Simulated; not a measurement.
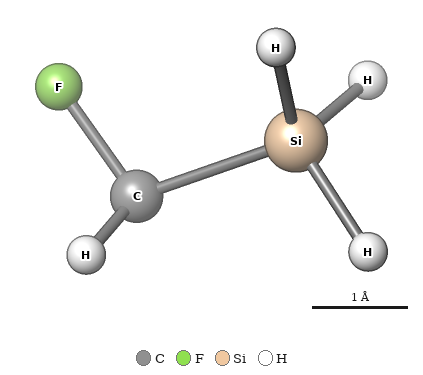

Figure 1. The structure as given in the input (ball-and-stick view, seen at a tilt). Bond lengths as drawn: C–F 1.42 Å, C–H 1.09 Å, C–Si 1.91 Å and H–Si 1.48 to 1.49 Å.

Run report: CH$_{4}$FSi, geometry relaxation

The run: geometry relaxation of CH$_{4}$FSi, multiplicity 2. Method and program: wB97X-V/def2-SVP, UKS.

Input:
```yaml
crystal:
  periodic: [false, false, false]
  atoms:
    - symbol: C
      position_ang: [0.455500, 0.478500, -0.215300]
    - symbol: F
      position_ang: [1.309800, 0.039200, -1.266300]
    - symbol: Si
      position_ang: [0.043500, -1.040200, 0.858700]
    - symbol: H
      position_ang: [1.050900, 1.206200, 0.345400]
    - symbol: H
      position_ang: [-0.942300, -1.872100, 0.117600]
    - symbol: H
      position_ang: [-0.551100, -0.588800, 2.142400]
    - symbol: H
      position_ang: [1.274200, -1.825900, 1.121100]
basis:
  gaussian: {orbitals: def2-SVP}
magnetization: {spin_polarized: true, initial_magnetization: 1}
hamiltonian: {xc: {name: wB97X-V}}
relax: {}
```

Hardware: 1 thread of Intel Xeon (Granite Rapids), 32 GiB of memory available, shared host.

Launch command:
```bash
dft run in.yaml --threads 1 --pin off --max-ram 3480MiB --events-out events.jsonl --progress --plain --runs-dir runs
```

Log:
```
The last accepted step is kept in runs//last_step.txt (removed where the run ends without a failure and the disk answers)
Functional definition: wB97X-V
  name "wB97X-V"
  parameter omega = 0.3/bohr
  parameter cx = 0.167
  parameter cx1 = 0.603
  parameter cx2 = 1.194
  parameter css0 = 0.556
  parameter css1 = -0.257
  parameter cos0 = 1.219
  parameter cos1 = -1.850
  parameter b = 6.0
  parameter c = 0.01
  exchange = spin_sum(e_x_unif_sr(omega)*poly(b97_u_x, 1 - cx, cx1, cx2)) + cx*exact_x_sr(omega) + exact_x_lr(omega)
  correlation = spin_sum(e_c_pw_same_spin*poly(b97_u_same, css0, css1))
      + integral(e_c_pw_opposite_spin*poly(b97_u_opposite, cos0, cos1)) + vv10(b, c)
702 factors; integrals over basis functions are off by at most 2.5e-4 eV
247 factors; integrals over basis functions are off by at most 4.7e-7 eV
mean field evaluation 1: about -11685.2483 eV, gradient 1.3e1 eV
mean field evaluation 2: about -11685.6263 eV, gradient 1.2e1 eV
mean field evaluation 4: about -11686.0340 eV, gradient 6.3e-1 eV
mean field evaluation 8: about -11686.0523 eV, gradient 2.7e-2 eV
mean field evaluation 16: about -11686.0524 eV, gradient 3.1e-5 eV
mean field -11686.05236862 eV, -429.4545034561 hartree, gradient 3.1e-5 eV, S^2 0.752912; 0 other end points of the search recorded, 0 dependent functions left out
the calculation of the forces begins
reference -11686.05236732 eV, -429.4545034083 hartree; 17, 16 occupied and 49, 50 virtual orbitals, 702 factors
relax step   1: F+E_penalty+E_count = -11686.05236862 eV  Δ(F+E_penalty+E_count) = +0.000e0 eV  max|allowed force component| = 2.583e0 eV/Å  Δτ_max = 0.0000 Å  (29 SCF iters, accepted)
these checks for a lower state are left out or cut short: starts, cluster_reference, orbital_swaps, neighbouring_geometries, increment
702 factors; integrals over basis functions are off by at most 2.4e-4 eV
247 factors; integrals over basis functions are off by at most 4.7e-7 eV
mean field -11686.31599044 eV, -429.4641913791 hartree, gradient 6.9e-5 eV, S^2 0.753697; 0 other end points of the search recorded, 0 dependent functions left out
the calculation of the forces begins
reference -11686.31598909 eV, -429.4641913296 hartree; 17, 16 occupied and 49, 50 virtual orbitals, 702 factors
relax step   2: F+E_penalty+E_count = -11686.31599044 eV  Δ(F+E_penalty+E_count) = -2.636e-1 eV  max|allowed force component| = 1.969e0 eV/Å  Δτ_max = 0.1947 Å  (34 SCF iters, accepted)
these checks for a lower state are left out or cut short: starts, cluster_reference, orbital_swaps, neighbouring_geometries, increment
702 factors; integrals over basis functions are off by at most 2.5e-4 eV
247 factors; integrals over basis functions are off by at most 4.8e-7 eV
mean field -11686.47881037 eV, -429.4701749013 hartree, gradient 2.3e-5 eV, S^2 0.753368; 0 other end points of the search recorded, 0 dependent functions left out
the calculation of the forces begins
reference -11686.47880902 eV, -429.4701748517 hartree; 17, 16 occupied and 49, 50 virtual orbitals, 702 factors
relax step   3: F+E_penalty+E_count = -11686.47881037 eV  Δ(F+E_penalty+E_count) = -1.628e-1 eV  max|allowed force component| = 1.544e0 eV/Å  Δτ_max = 0.2000 Å  (33 SCF iters, accepted)
these checks for a lower state are left out or cut short: starts, cluster_reference, orbital_swaps, neighbouring_geometries, increment
702 factors; integrals over basis functions are off by at most 2.2e-4 eV
247 factors; integrals over basis functions are off by at most 4.8e-7 eV
mean field evaluation 32: about -11686.4911 eV, gradient 2.6e0 eV
mean field -11686.54550952 eV, -429.4726260500 hartree, gradient 2.6e-5 eV, S^2 0.753483; 0 other end points of the search recorded, 0 dependent functions left out
the calculation of the forces begins
reference -11686.54550816 eV, -429.4726260000 hartree; 17, 16 occupied and 49, 50 virtual orbitals, 702 factors
relax step   4: F+E_penalty+E_count = -11686.54550952 eV  Δ(F+E_penalty+E_count) = -6.670e-2 eV  max|allowed force component| = 4.139e-1 eV/Å  Δτ_max = 0.0516 Å  (31 SCF iters, accepted)
these checks for a lower state are left out or cut short: starts, cluster_reference, orbital_swaps, neighbouring_geometries, increment
702 factors; integrals over basis functions are off by at most 2.5e-4 eV
247 factors; integrals over basis functions are off by at most 4.6e-7 eV
mean field -11686.55258511 eV, -429.4728860730 hartree, gradient 1.6e-5 eV, S^2 0.753429; 0 other end points of the search recorded, 0 dependent functions left out
the calculation of the forces begins
reference -11686.55258375 eV, -429.4728860230 hartree; 17, 16 occupied and 49, 50 virtual orbitals, 702 factors
relax step   5: F+E_penalty+E_count = -11686.55258511 eV  Δ(F+E_penalty+E_count) = -7.076e-3 eV  max|allowed force component| = 2.399e-1 eV/Å  Δτ_max = 0.1305 Å  (33 SCF iters, accepted)
these checks for a lower state are left out or cut short: starts, cluster_reference, orbital_swaps, neighbouring_geometries, increment
702 factors; integrals over basis functions are off by at most 2.5e-4 eV
247 factors; integrals over basis functions are off by at most 4.7e-7 eV
mean field -11686.55678300 eV, -429.4730403424 hartree, gradient 6.4e-5 eV, S^2 0.753450; 0 other end points of the search recorded, 0 dependent functions left out
the calculation of the forces begins
reference -11686.55678164 eV, -429.4730402924 hartree; 17, 16 occupied and 49, 50 virtual orbitals, 702 factors
relax step   6: F+E_penalty+E_count = -11686.55678300 eV  Δ(F+E_penalty+E_count) = -4.198e-3 eV  max|allowed force component| = 2.278e-2 eV/Å  Δτ_max = 0.0148 Å  (30 SCF iters, accepted)
these checks for a lower state are left out or cut short: starts, cluster_reference, orbital_swaps, neighbouring_geometries, increment
702 factors; integrals over basis functions are off by at most 2.5e-4 eV
247 factors; integrals over basis functions are off by at most 4.7e-7 eV
mean field -11686.55683026 eV, -429.4730420792 hartree, gradient 5.1e-5 eV, S^2 0.753452; 0 other end points of the search recorded, 0 dependent functions left out
the calculation of the forces begins
reference -11686.55682890 eV, -429.4730420292 hartree; 17, 16 occupied and 49, 50 virtual orbitals, 702 factors
relax step   7: F+E_penalty+E_count = -11686.55683026 eV  Δ(F+E_penalty+E_count) = -4.726e-5 eV  max|allowed force component| = 2.982e-3 eV/Å  Δτ_max = 0.0019 Å  (24 SCF iters, accepted)
702 factors; integrals over basis functions are off by at most 2.5e-4 eV
247 factors; integrals over basis functions are off by at most 4.7e-7 eV
mean field evaluation 64: about -11686.5568 eV, gradient 1.5e-2 eV
```

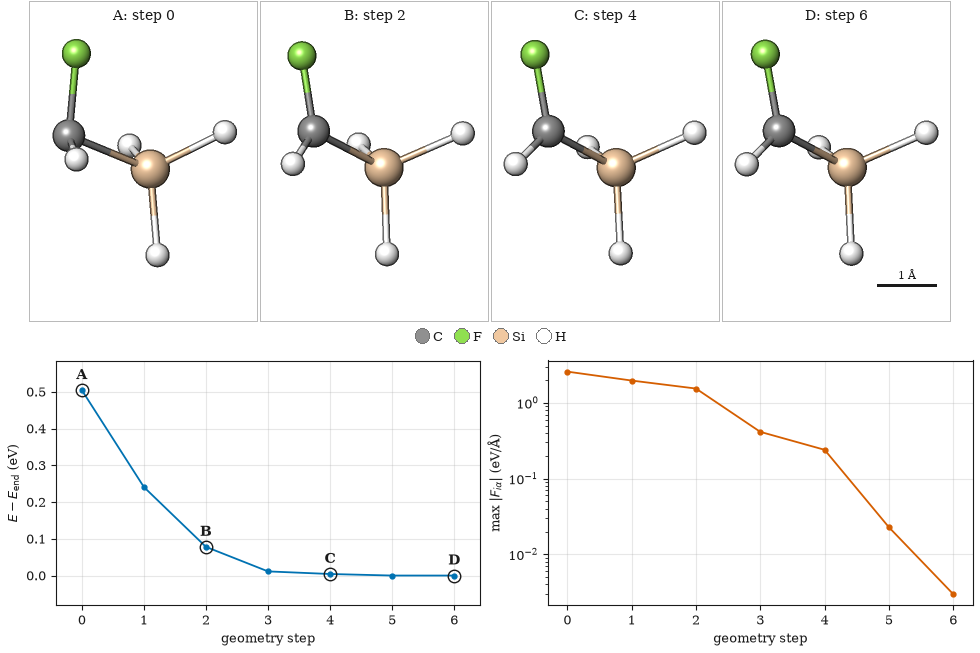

Figure 2. Frames of the relaxation (ball-and-stick view, seen at a tilt) above the curves, on which the letters mark them (the first geometry is step 0 here and step 1 in the log).

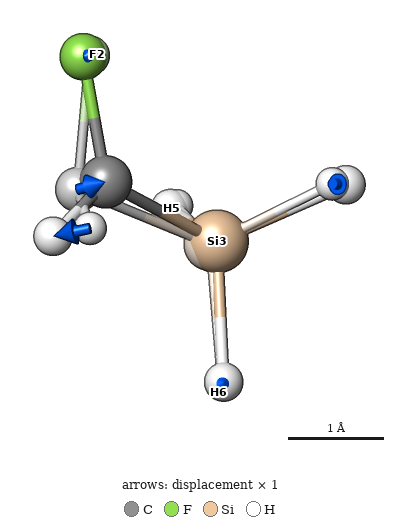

Figure 3. Start (faint) and end (solid) with the displacements as blue arrows, at true length (ball-and-stick view, seen at a tilt). The two geometries are laid on each other by the best rigid fit. The energy falls by 0.504 eV in 6 geometry steps. Largest force component: 2.6 eV/Å at the start, 0.003 eV/Å at the end. H4 moves most after the best rigid fit: 0.41 Å. By element the largest moves are H 0.41 Å, C 0.34 Å, F 0.10 Å, Si 0.07 Å. Among the contacts that change: C1–F2 1.424 → 1.341 Å, C1–Si3 1.905 → 1.862 Å, Si3–H6 1.485 → 1.491 Å, Si3–H5 1.488 → 1.493 Å. Among the angles that change: Si3–C1–H4 111.0° → 128.7°, F2–C1–Si3 107.5° → 118.6°, F2–C1–H4 104.9° → 112.7°. (Atoms are counted from 1 in the order of the input.)

```
mean field -11686.55683026 eV, -429.4730420792 hartree, gradient 5.1e-5 eV, S^2 0.753452; 1 other end points of the search recorded, 0 dependent functions left out
the calculation of the forces begins
reference -11686.55682890 eV, -429.4730420292 hartree; 17, 16 occupied and 49, 50 virtual orbitals, 702 factors
Total energy: -11686.55682890 eV, -429.4730420292 hartree
Atom 0 at     0.752723     0.357639    -0.092057 Å, force     0.000958     0.002982    -0.001070 eV/Å
Atom 1 at     1.318185     0.128869    -1.286169 Å, force    -0.000486     0.001415     0.001037 eV/Å
Atom 2 at     0.091038    -1.090547     0.874051 Å, force    -0.001647    -0.001475     0.002848 eV/Å
Atom 3 at     0.750323     1.422119     0.178956 Å, force     0.000641    -0.002797    -0.001714 eV/Å
Atom 4 at    -0.976198    -1.802399     0.109768 Å, force     0.000184    -0.000077    -0.000486 eV/Å
Atom 5 at    -0.469659    -0.545511     2.143287 Å, force    -0.000059     0.000033    -0.000188 eV/Å
Atom 6 at     1.174087    -2.073269     1.175764 Å, force     0.000409    -0.000081    -0.000427 eV/Å
Dipole moment:    -0.079073     0.093091     0.182101 e Å
```

Trajectory as extended XYZ (Å, eV, eV/Å), 7 frames, from step=1 to step=7:
```
7
Properties=species:S:1:pos:R:3:forces:R:3 step=1 energy=-11686.05237
C     0.4555    0.4785   -0.2153    2.5832  -1.8073  -0.5521
F     1.3098    0.0392   -1.2663   -1.6415   0.7674   1.0987
Si    0.0435   -1.0402    0.8587   -0.8127   0.1336  -0.5559
H     1.0509    1.2062    0.3454   -0.2959   0.9570  -0.1283
H    -0.9423   -1.8721    0.1176    0.0096  -0.1669   0.0667
H    -0.5511   -0.5888    2.1424   -0.0133   0.0879   0.0929
H     1.2742   -1.8259    1.1211    0.1707   0.0283  -0.0220
7
Properties=species:S:1:pos:R:3:forces:R:3 step=2 energy=-11686.31599
C     0.6099    0.4182   -0.1211    1.7509   0.2931  -1.3562
F     1.2520    0.1055   -1.3479   -1.2469   0.3588   1.9688
Si    0.0065   -1.0931    0.8708    0.3721   0.5914  -0.2951
H     1.0832    1.3845    0.2742   -0.8724  -1.1603  -0.3242
H    -0.9632   -1.9480    0.1298    0.0345   0.1243  -0.0679
H    -0.5927   -0.6024    2.1439   -0.0163   0.0150  -0.0297
H     1.2449   -1.8679    1.1538   -0.0219  -0.2223   0.1044
7
Properties=species:S:1:pos:R:3:forces:R:3 step=3 energy=-11686.47881
C     0.7173    0.3925   -0.1222   -1.0641  -1.3439   1.5442
F     1.2170    0.0820   -1.2928    0.6941   0.2192  -1.3512
Si    0.0739   -1.0798    0.8642    0.1379   0.3578  -0.0893
H     0.8834    1.3859    0.2649    0.2895   0.8100  -0.1731
H    -0.9446   -1.8484    0.0851    0.0495   0.0444   0.0240
H    -0.5234   -0.5419    2.1203   -0.0104  -0.0585   0.0229
H     1.2169   -1.9934    1.1840   -0.0965  -0.0290   0.0226
7
Properties=species:S:1:pos:R:3:forces:R:3 step=4 energy=-11686.54551
C     0.7267    0.3775   -0.1105   -0.1615  -0.3376   0.4139
F     1.2262    0.1076   -1.3231    0.0581   0.2009  -0.0661
Si    0.0859   -1.0819    0.8780    0.0787   0.1133  -0.1050
H     0.8658    1.4151    0.2299    0.0495  -0.0301  -0.2240
H    -0.9339   -1.8252    0.0826   -0.0063  -0.0058   0.0007
H    -0.5247   -0.5646    2.1363    0.0235   0.0275  -0.0159
H     1.1945   -2.0317    1.2104   -0.0420   0.0318  -0.0036
7
Properties=species:S:1:pos:R:3:forces:R:3 step=5 energy=-11686.55258
C     0.7484    0.3516   -0.0852    0.0719   0.2399  -0.0838
F     1.3168    0.1202   -1.2773    0.0123  -0.0392  -0.0367
Si    0.0885   -1.0897    0.8772    0.0288   0.0278  -0.0633
H     0.7481    1.4203    0.1738   -0.0210  -0.0526   0.0310
H    -0.9672   -1.7929    0.1067   -0.1382  -0.0924  -0.0644
H    -0.4635   -0.5505    2.1405   -0.0898   0.0617   0.1660
H     1.1693   -2.0621    1.1679    0.1361  -0.1451   0.0512
7
Properties=species:S:1:pos:R:3:forces:R:3 step=6 energy=-11686.55678
C     0.7525    0.3584   -0.0913    0.0107  -0.0062  -0.0228
F     1.3186    0.1278   -1.2851   -0.0033   0.0144   0.0097
Si    0.0915   -1.0902    0.8732   -0.0087  -0.0134   0.0162
H     0.7491    1.4230    0.1790    0.0027  -0.0026  -0.0052
H    -0.9760   -1.8029    0.1102   -0.0013   0.0039  -0.0041
H    -0.4682   -0.5448    2.1422   -0.0058   0.0008   0.0087
H     1.1730   -2.0743    1.1754    0.0056   0.0032  -0.0025
7
Properties=species:S:1:pos:R:3:forces:R:3 step=7 energy=-11686.55683
C     0.7527    0.3576   -0.0921    0.0010   0.0030  -0.0011
F     1.3182    0.1289   -1.2862   -0.0005   0.0014   0.0010
Si    0.0910   -1.0905    0.8741   -0.0016  -0.0015   0.0028
H     0.7503    1.4221    0.1790    0.0006  -0.0028  -0.0017
H    -0.9762   -1.8024    0.1098    0.0002  -0.0001  -0.0005
H    -0.4697   -0.5455    2.1433   -0.0001   0.0000  -0.0002
H     1.1741   -2.0733    1.1758    0.0004  -0.0001  -0.0004
```

Key numbers:

```json
{"quantity": "outcome", "value": "converged"}
{"quantity": "total energy", "value": "−429.473042 hartree"}
{"quantity": "basis functions", "value": "66"}
{"quantity": "largest force", "value": "0.004 eV/Å"}
{"quantity": "⟨S²⟩", "value": "0.753"}
{"quantity": "SCF solution under orbital rotations", "value": "stable"}
{"quantity": "dipole moment", "value": "1.05 D"}
{"quantity": "wall time", "value": "41 s"}
{"quantity": "peak memory", "value": "0.26 GiB"}
```
